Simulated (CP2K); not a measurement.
# Acetamide: O 1s absorption

Acetamide (C₂H₅NO) as a free molecule: its O 1s excitations, computed by linear-response time-dependent DFT in CP2K (PBE with 45 % exact exchange, aug-cc-pVDZ basis) at a relaxed geometry; the core level is corrected by the GW2X method. Each line is drawn as a Gaussian of 0.4 eV full width. The dashed line marks the ionisation threshold.

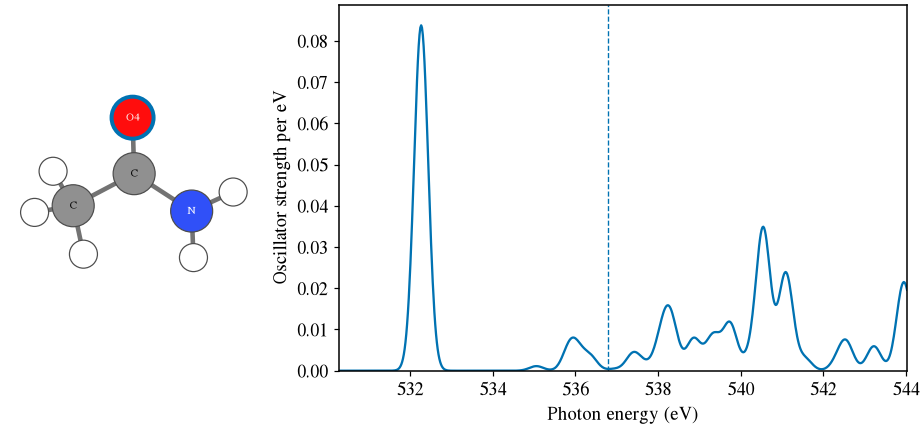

The first maximum lies at 532.3 eV, 4.5 eV below the threshold at 536.8 eV. Measured lines are widened by vibrations, which aren't included, and lines and thresholds may lie up to about 3 eV away. Past the threshold the finite basis replaces the continuum by separate lines, which shouldn't be read one by one.

Cost of the run (CP2K, core-level spectrum, PBEh(45%), all-electron, C2H5NO, 9 atoms, basis aug-cc-pVDZ): 25 s of wall time on 2 threads of Arm Neoverse N1, shared host.
